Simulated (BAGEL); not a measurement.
# doublet CH3BClFO+: levels of theory compared

We compute a comparison of 4 runs (UHF/STO-3G, UHF/3-21G, ROHF/6-31G*, ROHF/cc-pVDZ) of doublet CH3BClFO+. 

The results are computed with BAGEL 1.2.2.

**1. The structure to begin with**

The species is CH3BClFO+ (8 atoms), meant as a doublet with charge +1. SMILES of the parent species: `COB(F)Cl`. The coordinates come from a PBE0-D4/def2-TZVP relaxation. This is one conformer, not always the lowest. That shape belongs to the parent species and isn't relaxed for this state.

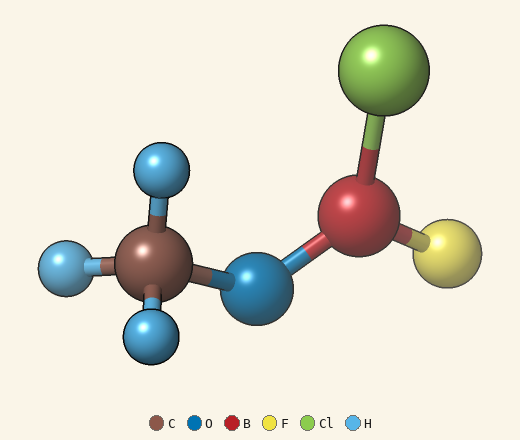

The structure, seen from a chosen angle (carbon brown, oxygen blue, boron red, fluorine yellow, chlorine green, hydrogen blue).

**2. A single-point energy at UHF/STO-3G (density fitting with qzvpp-jkfit) (run 1)**

calc.json

```json
{ "bagel": [

{
  "title": "molecule",
  "basis": "sto-3g",
  "df_basis": "qzvpp-jkfit",
  "angstrom": "true",
  "geometry": [
    { "atom": "C", "xyz": [    0.662000,   -0.415400,    0.804600 ] },
    { "atom": "O", "xyz": [   -0.122300,   -0.654500,   -0.347500 ] },
    { "atom": "B", "xyz": [   -0.782400,    0.264900,   -1.051400 ] },
    { "atom": "F", "xyz": [   -1.466600,   -0.129900,   -2.108800 ] },
    { "atom": "Cl", "xyz": [   -0.801800,    1.985600,   -0.658500 ] },
    { "atom": "H", "xyz": [    1.700600,   -0.658800,    0.576000 ] },
    { "atom": "H", "xyz": [    0.308900,   -1.072800,    1.599700 ] },
    { "atom": "H", "xyz": [    0.593700,    0.623700,    1.130000 ] }
  ]
},
{ "title": "uhf", "charge": 1, "nopen": 1 },
{ "title": "print", "file": "orbitals.molden", "orbitals": "true" }

]}
```

Run with:

```
$ BAGEL_NUM_THREADS=1 BAGEL calc.json > calc.out
```

Log:

```text
* using 1 threads per process

  ===============================================================
  ===============================================================

  *** Geometry ***

  { "atom" : "C", "xyz" : [      1.250999,     -0.784992,      1.520474 ] },
  { "atom" : "O", "xyz" : [     -0.231114,     -1.236826,     -0.656680 ] },
  { "atom" : "B", "xyz" : [     -1.478522,      0.500588,     -1.986858 ] },
[... 4 lines of this table left out ...]
  { "atom" : "H", "xyz" : [      1.121930,      1.178622,      2.135391 ] },

  Number of auxiliary basis functions:      486

  Since a DF basis is specified, we compute 2- and 3-index integrals:
    o Being stored without compression. Storage requirement is 0.004 GB

  Number of basis functions:       32
  Number of electrons      :       48

    * METHOD: MOLECULE                             0.50

  *** Open-shell HF ***

  === Nuclear Repulsion ===
   212.3010692557

      * DIIS with orbital gradients will be used.

  === UHF iteration (sto-3g) ===
      0       -689.63025606          0.04115225           0.13
      1       -689.79691485          0.01601402           0.11
      2       -689.82126945          0.00723951           0.08
[... 21 lines of this table left out ...]
     24       -689.83061889          0.00000001           0.08
    * SCF iteration converged.

    * S^2 (UHF) is 0.7657

    * Permanent dipole moment:
           (   -1.143135,     1.704714,    -1.168089) a.u.

    * METHOD: UHF                                  2.60

    * METHOD: PRINT                                0.00

  ===============================================================
```

Wall time 3.9 s (1 thread of Intel Xeon at 2.50GHz (Skylake/Cascade Lake), shared host).

**3. The energy at UHF/3-21G (density fitting with qzvpp-jkfit) (run 2)**

input.json

```json
{ "bagel" : [

{
  "title" : "molecule",
  "basis" : "3-21g",
  "df_basis" : "qzvpp-jkfit",
  "angstrom" : "true",
  "geometry" : [
    { "atom" : "C", "xyz" : [       0.662000,      -0.415400,       0.804600 ] },
    { "atom" : "O", "xyz" : [      -0.122300,      -0.654500,      -0.347500 ] },
    { "atom" : "B", "xyz" : [      -0.782400,       0.264900,      -1.051400 ] },
    { "atom" : "F", "xyz" : [      -1.466600,      -0.129900,      -2.108800 ] },
    { "atom" : "Cl", "xyz" : [      -0.801800,       1.985600,      -0.658500 ] },
    { "atom" : "H", "xyz" : [       1.700600,      -0.658800,       0.576000 ] },
    { "atom" : "H", "xyz" : [       0.308900,      -1.072800,       1.599700 ] },
    { "atom" : "H", "xyz" : [       0.593700,       0.623700,       1.130000 ] }
  ]
},

{ "title" : "uhf", "charge" : 1, "nopen" : 1 },

{ "title" : "print", "file" : "orbitals.molden", "orbitals" : "true" }

]}
```

Run with:

```
$ BAGEL_NUM_THREADS=1 BAGEL input.json > input.out
```

Log:

```text
* using 1 threads per process

  ===============================================================
  ===============================================================

  *** Geometry ***

  { "atom" : "C", "xyz" : [      1.250999,     -0.784992,      1.520474 ] },
  { "atom" : "O", "xyz" : [     -0.231114,     -1.236826,     -0.656680 ] },
  { "atom" : "B", "xyz" : [     -1.478522,      0.500588,     -1.986858 ] },
[... 4 lines of this table left out ...]
  { "atom" : "H", "xyz" : [      1.121930,      1.178622,      2.135391 ] },

  Number of auxiliary basis functions:      486

  Since a DF basis is specified, we compute 2- and 3-index integrals:
    o Being stored without compression. Storage requirement is 0.012 GB

  Number of basis functions:       55
  Number of electrons      :       48

    * METHOD: MOLECULE                             0.55

  *** Open-shell HF ***

  === Nuclear Repulsion ===
   212.3010692557

      * DIIS with orbital gradients will be used.

  === UHF iteration (3-21g) ===
      0       -694.14065734          0.04416657           0.20
      1       -694.27187526          0.02678378           0.21
      2       -694.30309627          0.01518751           0.23
[... 30 lines of this table left out ...]
     33       -694.33078895          0.00000001           0.19
    * SCF iteration converged.

    * S^2 (UHF) is 0.7616

    * Permanent dipole moment:
           (   -1.574011,     1.396473,    -1.843754) a.u.

    * METHOD: UHF                                  7.21

    * METHOD: PRINT                                0.01

  ===============================================================
```

Run time: 8.4 s. Hardware: 1 thread of Intel Xeon at 2.50GHz (Skylake/Cascade Lake), shared host.

Run 3 isn't shown in full; the table further down has it.

**4. The energy at ROHF/cc-pVDZ (density fitting with qzvpp-jkfit) (run 4)**

input.json: that of step 3 with these lines changed.

```diff
@@ -4,5 +4,5 @@
   "title" : "molecule",
-  "basis" : "3-21g",
+  "basis" : "cc-pvdz.json",
   "df_basis" : "qzvpp-jkfit",
-  "angstrom" : "true",
+  "angstrom" : true,
   "geometry" : [
@@ -19,5 +19,5 @@
 
-{ "title" : "uhf", "charge" : 1, "nopen" : 1 },
+{ "title" : "rohf", "charge" : 1, "nopen" : 1 },
 
-{ "title" : "print", "file" : "orbitals.molden", "orbitals" : "true" }
+{ "title" : "print", "file" : "orbitals.molden", "orbitals" : true }
```

The basis set cc-pVDZ is read from a file made from the Basis Set Exchange's data (not shown).

Run with:

```
$ BAGEL_NUM_THREADS=1 BAGEL input.json > input.out
```

Log:

```text
* using 1 threads per process

  ===============================================================
  ===============================================================

  *** Geometry ***

  { "atom" : "C", "xyz" : [      1.250999,     -0.784992,      1.520474 ] },
  { "atom" : "O", "xyz" : [     -0.231114,     -1.236826,     -0.656680 ] },
  { "atom" : "B", "xyz" : [     -1.478522,      0.500588,     -1.986858 ] },
[... 4 lines of this table left out ...]
  { "atom" : "H", "xyz" : [      1.121930,      1.178622,      2.135391 ] },

  Number of auxiliary basis functions:      486

  Since a DF basis is specified, we compute 2- and 3-index integrals:
    o Being stored without compression. Storage requirement is 0.031 GB

  Number of basis functions:       89
  Number of electrons      :       48

    * METHOD: MOLECULE                             0.87

  *** Open-shell HF ***

  === Nuclear Repulsion ===
   212.3010692557

      * DIIS with orbital gradients will be used.

  === ROHF iteration (cc-pvdz.json) ===
      0       -697.63187801          0.02585534           0.47
      1       -697.76441823          0.01807228           0.33
      2       -697.80489803          0.01081216           0.36
[... 24 lines of this table left out ...]
     27       -697.85470420          0.00000000           0.33
    * SCF iteration converged.

    * S^2 (ROHF) is 0.7500

    * Permanent dipole moment:
           (   -1.454534,     1.268024,    -1.706491) a.u.

    * METHOD: ROHF                                11.07

    * METHOD: PRINT                                0.02

  ===============================================================
```

Run time: 13 s. Hardware: 1 thread of Intel Xeon at 2.50GHz (Skylake/Cascade Lake), shared host.

**5. Overview of the runs**

```
run                                                                level  energy (Eh)   ⟨S²⟩  wall time
  1                        UHF/STO-3G (density fitting with qzvpp-jkfit)  -689.830619  0.766      3.9 s
  2                         UHF/3-21G (density fitting with qzvpp-jkfit)  -694.330789  0.762      8.4 s
  3  ROHF/6-31G* (density fitting with qzvpp-jkfit, spherical functions)  -697.815299  0.750       11 s
  4                      ROHF/cc-pVDZ (density fitting with qzvpp-jkfit)  -697.854704  0.750       13 s
```

**6. Results**

| quantity | value |
| --- | --- |
| run 4: total energy | -697.85470 Eh |
| run 4: ⟨S²⟩ | 0.750 |

What this shows: In run 1 the basis is minimal, so the values are rough. All runs together took 36 s, the longest 13 s.
